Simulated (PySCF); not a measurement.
# MnI₅ (-3): ligand-field states

What do calculations give for the ligand-field states of MnI₅ (-3)?

Programs: PySCF 2.14.0, with routines of our own; each step states its level. All values are computed. Atoms count from 0.

## 1. The starting structure

6 atoms, charge -3, states of the metal's open shell are computed; geometry from: model geometry, bond lengths from ionic radii.

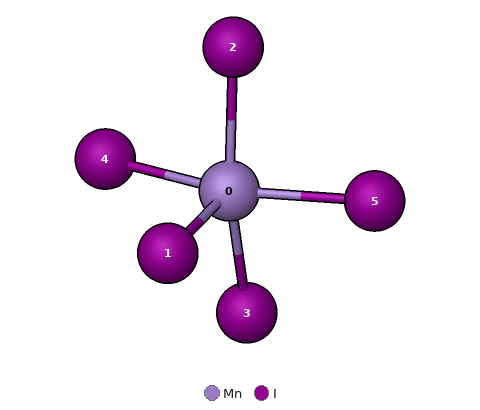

The starting geometry (manganese light purple, iodine purple); sticks join atoms by distance alone.

## 2. Ligand-field states: state-averaged CASSCF in water

The job: settings as JSON, then the geometry in Å.

```
{"job": {"kind": "lf", "basis": {"metal": "x2c-TZVPall", "ligand": "x2c-SVPall"}, "nevpt": true, "solvent": "water"}, "charge": -3, "metal": "Mn", "open_shell": "d5"}
Mn     0.000000     0.000000     0.000000
I      0.000000     0.000000     2.830000
I      2.787006     0.000000    -0.491424
I     -2.787006     0.000000    -0.491424
I      0.000000     2.787006    -0.491424
I     -0.000000    -2.787006    -0.491424
```

Method: state-averaged CASSCF of the metal d shell, SC-NEVPT2 on the averaged canonical orbitals, state-interaction spin-orbit coupling.

Started as:

```
OMP_NUM_THREADS=1 python lf_run.py task.json out
```

This one command runs all jobs of the session in turn.

Standard output:

```text
basis functions 228, electrons 293, active (5e, 5o)
stage 1: DIIS on the effective Fock matrix, level shift 0.30
cycle   1  E = -36711.6372550369  dE = -3.671e+04  max|g| = 3.038e+00
cycle   2  E = -36716.5776012449  dE = -4.940e+00  max|g| = 1.678e+00
cycle   3  E = -36717.9135571997  dE = -1.336e+00  max|g| = 1.195e+00
cycle   4  E = -36718.1993676662  dE = -2.858e-01  max|g| = 1.387e-01
cycle   5  E = -36718.2129009603  dE = -1.353e-02  max|g| = 1.099e-01
cycle   6  E = -36718.2112479751  dE =  1.653e-03  max|g| = 1.160e-01
cycle   7  E = -36718.2274583273  dE = -1.621e-02  max|g| = 7.187e-02
cycle   8  E = -36718.2256811293  dE =  1.777e-03  max|g| = 9.643e-02
cycle   9  E = -36718.1707390838  dE =  5.494e-02  max|g| = 2.831e-01
cycle  10  E = -36717.9794160759  dE =  1.913e-01  max|g| = 5.459e-01
cycle  11  E = -36717.4938082108  dE =  4.856e-01  max|g| = 8.715e-01
cycle  12  E = -36716.4435436780  dE =  1.050e+00  max|g| = 1.286e+00
cycle  13  E = -36714.9240815545  dE =  1.519e+00  max|g| = 1.572e+00
cycle  14  E = -36713.5363662731  dE =  1.388e+00  max|g| = 1.879e+00
cycle  15  E = -36712.5393282278  dE =  9.970e-01  max|g| = 2.397e+00
stage 2: quasi-Newton rotations from the point of smallest gradient
cycle  17  E = -36718.2379266744  dE = -1.047e-02  max|g| = 4.533e-02
cycle  18  E = -36718.2389741331  dE = -1.047e-03  max|g| = 2.166e-02
cycle  19  E = -36718.2391551393  dE = -1.810e-04  max|g| = 1.349e-03
cycle  20  E = -36718.2391621010  dE = -6.962e-06  max|g| = 6.145e-04
cycle  21  E = -36718.2391630215  dE = -9.205e-07  max|g| = 1.724e-04
cycle  22  E = -36718.2391630666  dE = -4.514e-08  max|g| = 2.874e-05
cycle  23  E = -36718.2391630693  dE = -2.699e-09  max|g| = 6.441e-06
converged average energy = -36718.2391630693

 mult deg   label        CASSCF/cm-1   NEVPT2/cm-1
   6   1   6A1                 0.0           0.0
   4   1   4A2             27004.1       22247.3
   4   2   4E              28369.4       24468.5
   4   1   4B1             29481.8       26574.3
   4   2   4E              29660.7       26894.0
   4   1   4A1             29615.0       26992.9
   4   1   4A1             29750.9       27126.5
   4   1   4B2             29839.5       27191.9
   4   2   4E              34838.3       30911.8
   4   1   4B1             36518.0       31568.6
   4   2   4E              36944.1       32179.2
   4   1   4A1             36902.6       32359.0
   4   1   4B2             37152.9       32474.0
   4   1   4A2             36811.6       34178.5
   2   2   2E              40174.6       35152.9
   2   1   2B2             40454.1       35775.9
   2   1   2A2             40475.3       35873.1
   2   1   2B1             40969.2       36655.1
   2   1   2B2             41203.6       36756.1
   2   2   2E              41537.2       37836.6
   2   2   2E              45405.9       38484.9
   2   1   2A1             41943.3       38596.4
   2   2   2E              42139.6       38960.1
   2   1   2B2             45371.8       39286.0
   2   1   2B1             42335.7       39411.3
   2   1   2A1             42330.7       39436.4
   2   1   2A1             46822.3       40182.7
   2   1   2B1             47846.8       41849.0
   2   1   2A2             48531.4       42562.4
   2   2   2E              48736.3       42791.3
   2   2   2E              49369.3       43305.6
   4   1   4B2             50116.4       43931.5
   4   2   4E              50265.9       44020.9
   4   1   4A2             50448.2       44380.0
   4   1   4B1             50442.4       44639.8
   2   1   2B1             49961.8       45074.1
   2   1   2B1             51009.8       45150.7
   2   1   2B2             51143.3       45823.9
   4   2   4E              51186.7       45850.2
   2   1   2A2             51848.6       46320.8
   2   2   2E              51680.2       46458.1
   2   1   2A1             52540.0       46823.1
   2   2   2E              52215.2       46953.0
   2   1   2A1             53509.9       47307.9
   2   1   2B2             53351.8       48566.2
   2   1   2A2             53252.4       48875.8
   2   2   2E              54311.6       48944.6
   2   1   2A1             54934.3       50194.2
   2   1   2A2             55115.1       50238.5
   2   2   2E              57669.9       50375.8
   2   2   2E              54902.8       50397.3
   2   1   2B1             58020.9       50769.2
   2   1   2B1             55629.5       50893.0
   2   1   2B2             55625.6       51137.7
   2   2   2E              55585.7       51369.0
   2   1   2A2             58458.6       51635.8
   2   1   2B2             58495.2       52008.7
   2   2   2E              58777.3       52541.9
   2   1   2A1             63484.1       54319.6
   2   1   2B2             71072.0       61520.4

spin-orbit levels / cm-1
      0.00  x2  6A1 1.00
      0.28  x2  6A1 1.00
      0.41  x2  6A1 1.00
  22240.63  x2  4A2 1.00
  22243.56  x2  4A2 1.00
  24448.94  x2  4E 1.00
  24462.80  x2  4E 1.00
  24469.21  x2  4E 1.00
  24482.43  x2  4E 1.00
  26569.89  x2  4B1 0.99
  26571.19  x2  4B1 0.99
  26863.48  x2  4E 1.00
  26884.16  x2  4E 0.99
  26901.55  x2  4E 0.98
  26922.85  x2  4E 0.99
  26988.96  x2  4A1 1.00
  26994.00  x2  4A1 0.98
  27124.26  x2  4A1 0.99
  27125.75  x2  4A1 1.00
  27191.93  x2  4B2 0.99
  27192.50  x2  4B2 0.99
  30673.37  x2  4E 0.99
  30768.30  x2  4E 0.94 4B1 0.04
  30879.68  x2  4E 0.89 4B1 0.09
  31019.76  x2  4E 0.88 4B1 0.06 4E 0.03
  31601.85  x2  4B1 0.95 4E 0.04
  31669.45  x2  4B1 0.85 4E 0.14
  31996.30  x2  4E 0.83 4B2 0.10 4E 0.05
  32080.75  x2  4E 0.93 4A1 0.03
  32114.45  x2  4E 0.74 4B2 0.12 4A1 0.12
```

Wall time 78 s (1 thread of Intel Xeon Platinum 8488C, shared host); peak memory 0.8 GiB.

Key values:

```tsv
quantity	value
spin-orbit constant ζ	267 cm⁻¹
```

Powder susceptibility:

```tsv
T (K)	χT (cm³ K/mol)	μ(eff)
2	4.382	5.92
5	4.386	5.92
10	4.386	5.92
20	4.386	5.92
30	4.386	5.92
50	4.386	5.92
75	4.386	5.92
100	4.386	5.92
150	4.386	5.92
200	4.386	5.92
250	4.386	5.92
300	4.386	5.92
```

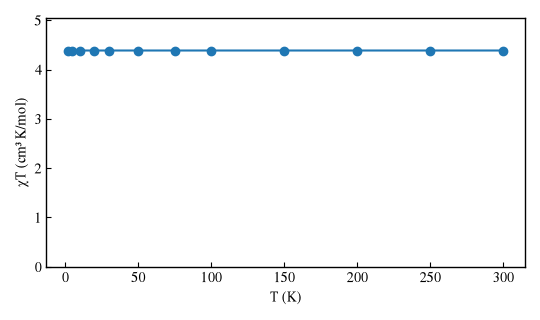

χT against temperature.

## 3. Ligand-field states: state-averaged CASSCF (apical angle at 90°) in water

The job: settings as JSON, then the geometry in Å.

```
{"job": {"kind": "lf", "basis": {"metal": "x2c-TZVPall", "ligand": "x2c-SVPall"}, "nevpt": true, "solvent": "water", "reuse": true}, "charge": -3, "metal": "Mn", "open_shell": "d5"}
Mn     0.000000     0.000000     0.000000
I      0.000000     0.000000     2.830000
I      2.830000     0.000000     0.000000
I     -2.830000     0.000000     0.000000
I      0.000000     2.830000     0.000000
I     -0.000000    -2.830000     0.000000
```

With the program's defaults for keys left out, this is: state-averaged CASSCF of the metal d shell, SC-NEVPT2 on the averaged canonical orbitals, state-interaction spin-orbit coupling.

Standard output:

```text
basis functions 228, electrons 293, active (5e, 5o)
start from the orbitals of the previous structure
stage 1: DIIS on the effective Fock matrix, level shift 0.30
cycle   1  E = -36714.9416691689  dE = -3.671e+04  max|g| = 2.707e+00
cycle   2  E = -36717.4601560961  dE = -2.518e+00  max|g| = 5.970e-01
cycle   3  E = -36717.9780534097  dE = -5.179e-01  max|g| = 5.830e-01
cycle   4  E = -36718.1235956603  dE = -1.455e-01  max|g| = 1.422e-01
cycle   5  E = -36718.1667310709  dE = -4.314e-02  max|g| = 9.655e-02
cycle   6  E = -36718.2047457870  dE = -3.801e-02  max|g| = 6.760e-02
cycle   7  E = -36718.1987870761  dE =  5.959e-03  max|g| = 9.047e-02
cycle   8  E = -36718.0401397182  dE =  1.586e-01  max|g| = 3.316e-01
cycle   9  E = -36717.2842247087  dE =  7.559e-01  max|g| = 9.451e-01
cycle  10  E = -36716.0715874144  dE =  1.213e+00  max|g| = 1.428e+00
cycle  11  E = -36714.5072412932  dE =  1.564e+00  max|g| = 1.792e+00
cycle  12  E = -36713.8688681759  dE =  6.384e-01  max|g| = 1.791e+00
cycle  13  E = -36713.6817768268  dE =  1.871e-01  max|g| = 1.821e+00
cycle  14  E = -36713.5597606429  dE =  1.220e-01  max|g| = 1.791e+00
cycle  15  E = -36713.4115040427  dE =  1.483e-01  max|g| = 2.041e+00
stage 2: quasi-Newton rotations from the point of smallest gradient
cycle  17  E = -36718.2185257029  dE = -1.378e-02  max|g| = 5.607e-02
cycle  18  E = -36718.2202118574  dE = -1.686e-03  max|g| = 2.458e-02
cycle  19  E = -36718.2204910073  dE = -2.791e-04  max|g| = 2.084e-03
cycle  20  E = -36718.2205043422  dE = -1.333e-05  max|g| = 5.434e-04
cycle  21  E = -36718.2205059704  dE = -1.628e-06  max|g| = 2.509e-04
cycle  22  E = -36718.2205060562  dE = -8.581e-08  max|g| = 4.145e-05
cycle  23  E = -36718.2205060647  dE = -8.484e-09  max|g| = 1.362e-05
cycle  24  E = -36718.2205060654  dE = -7.130e-10  max|g| = 5.535e-06
converged average energy = -36718.2205060654

 mult deg   label        CASSCF/cm-1   NEVPT2/cm-1
   6   1   6A1                 0.0           0.0
   4   1   4A2             26817.3       21998.5
   4   2   4E              28008.3       23844.0
   4   1   4B1             29432.3       26520.6
   4   2   4E              29532.7       26639.9
   4   1   4A1             29572.9       26965.1
   4   1   4A1             29751.2       27130.3
   4   1   4B2             29823.4       27164.0
   4   2   4E              34896.2       30985.3
   4   1   4B1             36511.5       31571.0
   4   1   4A1             36821.4       32303.9
   4   2   4E              36991.8       32355.6
   4   1   4B2             37201.1       32505.4
   2   2   2E              39743.3       34334.8
   4   1   4A2             36931.6       34365.9
   2   1   2B2             39832.3       34482.5
   2   1   2A2             40316.6       35642.2
   2   1   2B1             40811.7       36391.8
   2   1   2B2             41066.6       36528.2
   2   2   2E              41275.8       37354.8
   2   1   2A1             41856.6       38448.2
   2   2   2E              45319.0       38611.0
   2   2   2E              41974.9       38615.9
   2   1   2B1             42242.7       39233.7
   2   1   2B2             45118.9       39304.9
   2   1   2A1             42286.1       39388.4
   2   1   2A1             46780.3       40124.3
   2   1   2B1             47640.5       41518.2
   2   2   2E              48510.1       42317.1
   2   1   2A2             48484.3       42511.4
   2   2   2E              49211.7       43177.0
   4   1   4B2             50025.0       43871.7
   4   2   4E              50338.4       44138.5
   4   1   4A2             50525.1       44478.8
   4   1   4B1             50390.7       44596.3
   2   1   2B1             50839.0       45025.6
   2   1   2B1             50048.9       45273.2
   2   1   2B2             51191.7       45825.5
   2   2   2E              51522.8       46269.0
   2   1   2A2             51831.9       46294.7
   4   2   4E              51511.0       46404.3
   2   1   2A1             52398.0       46512.9
   2   2   2E              52178.4       47012.5
   2   1   2A1             53476.9       47341.0
   2   1   2B2             53385.2       48549.9
   2   1   2A2             53278.3       48952.4
   2   2   2E              54457.6       49149.5
   2   2   2E              55003.7       50027.0
   2   1   2A1             54991.9       50259.8
   2   2   2E              57611.0       50350.6
   2   1   2A2             55228.4       50401.5
   2   1   2B1             58137.6       51048.0
   2   1   2B1             55855.3       51151.7
   2   1   2A2             58494.0       51676.1
   2   1   2B2             56140.2       51876.3
   2   2   2E              55989.0       52374.2
   2   1   2B2             58659.2       52411.3
   2   2   2E              58978.6       52959.6
   2   1   2A1             63288.1       54104.2
   2   1   2B2             71070.0       61524.7

spin-orbit levels / cm-1
      0.00  x2  6A1 1.00
      0.62  x2  6A1 1.00
      0.92  x2  6A1 1.00
  21991.39  x2  4A2 1.00
  21994.03  x2  4A2 1.00
  23821.66  x2  4E 1.00
  23838.52  x2  4E 1.00
  23846.43  x2  4E 1.00
  23861.33  x2  4E 1.00
  26509.67  x2  4B1 0.92 4E 0.08
  26514.07  x2  4B1 0.96 4E 0.03
  26603.16  x2  4E 0.98
  26633.39  x2  4E 0.93 4B1 0.07
  26654.03  x2  4E 0.96 4B1 0.03
  26676.93  x2  4E 1.00
  26961.02  x2  4A1 1.00
  26966.20  x2  4A1 1.00
  27128.17  x2  4A1 0.99
  27129.65  x2  4A1 0.99
  27164.77  x2  4B2 0.98
  27164.79  x2  4B2 0.99
  30733.05  x2  4E 0.99
  30840.96  x2  4E 0.94 4B1 0.05
  30968.10  x2  4E 0.88 4B1 0.10
  31134.86  x2  4E 0.88 4B1 0.07
  31600.94  x2  4B1 0.94 4E 0.05
  31669.24  x2  4B1 0.81 4E 0.18
  32086.35  x2  4E 0.72 4B2 0.20 4E 0.04
  32181.17  x2  4A1 0.49 4E 0.41 4B2 0.09
  32210.40  x2  4E 0.63 4A1 0.35
```

Wall time 74 s (1 thread of Intel Xeon Platinum 8488C, shared host); peak memory 0.8 GiB.

In short:

```tsv
quantity	value
spin-orbit constant ζ	269 cm⁻¹
```

Powder susceptibility:

```tsv
T (K)	χT (cm³ K/mol)	μ(eff)
2	4.367	5.91
20	4.386	5.92
100	4.386	5.92
300	4.386	5.92
```

## 4. Ligand-field states: state-averaged CASSCF (apical angle at 95°) in water

The job: settings as JSON, then the geometry in Å.

```
{"job": {"kind": "lf", "basis": {"metal": "x2c-TZVPall", "ligand": "x2c-SVPall"}, "nevpt": true, "solvent": "water", "reuse": true}, "charge": -3, "metal": "Mn", "open_shell": "d5"}
Mn     0.000000     0.000000     0.000000
I      0.000000     0.000000     2.830000
I      2.819231     0.000000    -0.246651
I     -2.819231     0.000000    -0.246651
I      0.000000     2.819231    -0.246651
I     -0.000000    -2.819231    -0.246651
```

Method: state-averaged CASSCF of the metal d shell, SC-NEVPT2 on the averaged canonical orbitals, state-interaction spin-orbit coupling.

Standard output:

```text
basis functions 228, electrons 293, active (5e, 5o)
start from the orbitals of the previous structure
stage 1: DIIS on the effective Fock matrix, level shift 0.30
cycle   1  E = -36716.9833428701  dE = -3.672e+04  max|g| = 1.624e+00
cycle   2  E = -36718.0677658779  dE = -1.084e+00  max|g| = 3.702e-01
cycle   3  E = -36718.1822944035  dE = -1.145e-01  max|g| = 1.883e-01
cycle   4  E = -36718.1052596536  dE =  7.703e-02  max|g| = 2.480e-01
cycle   5  E = -36718.0441746227  dE =  6.109e-02  max|g| = 3.450e-01
cycle   6  E = -36717.9834102371  dE =  6.076e-02  max|g| = 4.008e-01
cycle   7  E = -36717.9352165626  dE =  4.819e-02  max|g| = 4.414e-01
cycle   8  E = -36717.8187433437  dE =  1.165e-01  max|g| = 5.297e-01
cycle   9  E = -36717.5737036937  dE =  2.450e-01  max|g| = 7.415e-01
cycle  10  E = -36717.1183724549  dE =  4.553e-01  max|g| = 8.542e-01
cycle  11  E = -36716.3726919302  dE =  7.457e-01  max|g| = 1.232e+00
cycle  12  E = -36715.7212418228  dE =  6.515e-01  max|g| = 1.323e+00
cycle  13  E = -36714.7674975820  dE =  9.537e-01  max|g| = 1.632e+00
cycle  14  E = -36713.9037998613  dE =  8.637e-01  max|g| = 2.040e+00
cycle  15  E = -36714.0062407825  dE = -1.024e-01  max|g| = 1.860e+00
stage 2: quasi-Newton rotations from the point of smallest gradient
cycle  17  E = -36718.2301592306  dE = -4.786e-02  max|g| = 5.693e-02
cycle  18  E = -36718.2322327168  dE = -2.073e-03  max|g| = 6.318e-02
cycle  19  E = -36718.2339703628  dE = -1.738e-03  max|g| = 3.855e-03
cycle  20  E = -36718.2340016253  dE = -3.126e-05  max|g| = 7.979e-04
cycle  21  E = -36718.2340044237  dE = -2.798e-06  max|g| = 2.434e-04
cycle  22  E = -36718.2340044879  dE = -6.423e-08  max|g| = 5.227e-05
cycle  23  E = -36718.2340044936  dE = -5.697e-09  max|g| = 9.268e-06
converged average energy = -36718.2340044936

 mult deg   label        CASSCF/cm-1   NEVPT2/cm-1
   6   1   6A1                 0.0           0.0
   4   1   4A2             26888.8       22095.0
   4   2   4E              28166.4       24116.2
   4   1   4B1             29453.4       26535.4
   4   2   4E              29598.9       26767.9
   4   1   4A1             29595.2       26980.7
   4   1   4A1             29756.1       27132.5
   4   1   4B2             29837.6       27185.6
   4   2   4E              34871.1       30956.0
   4   1   4B1             36510.3       31558.4
   4   2   4E              36977.1       32276.0
   4   1   4A1             36862.7       32332.9
   4   1   4B2             37187.5       32502.6
   4   1   4A2             36895.6       34300.6
   2   2   2E              39936.3       34705.5
   2   1   2B2             40118.2       35076.0
   2   1   2A2             40381.3       35734.1
   2   1   2B1             40882.9       36508.2
   2   1   2B2             41120.3       36607.8
   2   2   2E              41398.5       37577.5
   2   1   2A1             41896.8       38510.4
   2   2   2E              45351.1       38539.8
   2   2   2E              42058.4       38785.4
   2   1   2B2             45221.6       39293.5
   2   1   2B1             42294.9       39330.3
   2   1   2A1             42312.8       39416.0
   2   1   2A1             46797.8       40149.1
   2   1   2B1             47759.0       41700.6
   2   1   2A2             48504.0       42527.3
   2   2   2E              48623.6       42546.7
   2   2   2E              49273.1       43214.1
   4   1   4B2             50068.1       43894.9
   4   2   4E              50311.0       44080.3
   4   1   4A2             50502.0       44446.7
   4   1   4B1             50442.5       44660.0
   2   1   2B1             50897.7       45051.4
   2   1   2B1             50005.0       45172.3
   2   1   2B2             51191.7       45845.6
   4   2   4E              51388.5       46188.2
   2   1   2A2             51844.0       46311.8
   2   2   2E              51603.6       46380.7
   2   1   2A1             52467.8       46655.0
   2   2   2E              52183.9       46946.2
   2   1   2A1             53487.8       47313.7
   2   1   2B2             53373.3       48548.0
   2   1   2A2             53279.2       48928.1
   2   2   2E              54405.6       49054.8
   2   3   2H              54991.9       50241.3
   2   1   2A2             55198.3       50351.9
   2   2   2E              57644.8       50370.5
   2   1   2B1             58089.0       50916.7
   2   1   2B1             55781.6       51069.3
   2   1   2B2             55936.4       51590.0
   2   1   2A2             58495.0       51677.6
   2   2   2E              55818.6       51943.2
   2   1   2B2             58602.0       52244.2
   2   2   2E              58906.5       52794.6
   2   1   2A1             63372.3       54190.6
   2   1   2B2             71079.7       61525.9
   2   1   2B1             71521.9       62310.0

spin-orbit levels / cm-1
      0.00  x2  6A1 1.00
      0.47  x2  6A1 1.00
      0.70  x2  6A1 1.00
  22088.12  x2  4A2 1.00
  22090.84  x2  4A2 1.00
  24094.65  x2  4E 1.00
  24110.51  x2  4E 1.00
  24118.15  x2  4E 1.00
  24132.48  x2  4E 1.00
  26529.67  x2  4B1 0.98
  26531.44  x2  4B1 0.99
  26733.50  x2  4E 0.99
  26758.06  x2  4E 0.98
  26778.16  x2  4E 0.98
  26801.28  x2  4E 1.00
  26976.70  x2  4A1 1.00
  26981.70  x2  4A1 0.99
  27130.36  x2  4A1 0.99
  27131.86  x2  4A1 0.99
  27185.93  x2  4B2 0.99
  27186.20  x2  4B2 0.99
  30708.65  x2  4E 0.99
  30811.10  x2  4E 0.94 4B1 0.05
  30931.91  x2  4E 0.88 4B1 0.10
  31088.99  x2  4E 0.88 4B1 0.07
  31590.35  x2  4B1 0.94 4E 0.05
  31660.27  x2  4B1 0.82 4E 0.17
  32048.28  x2  4E 0.78 4B2 0.15 4E 0.05
  32160.13  x2  4E 0.86 4A1 0.11
  32164.17  x2  4E 0.58 4A1 0.29 4B2 0.12
```

Wall time 83 s (1 thread of Intel Xeon Platinum 8488C, shared host); peak memory 0.81 GiB.

In short:

```tsv
quantity	value
spin-orbit constant ζ	268 cm⁻¹
```

Powder susceptibility:

```tsv
T (K)	χT (cm³ K/mol)	μ(eff)
2	4.375	5.92
20	4.386	5.92
100	4.386	5.92
300	4.386	5.92
```

(Part 1 of 2 ends here.)
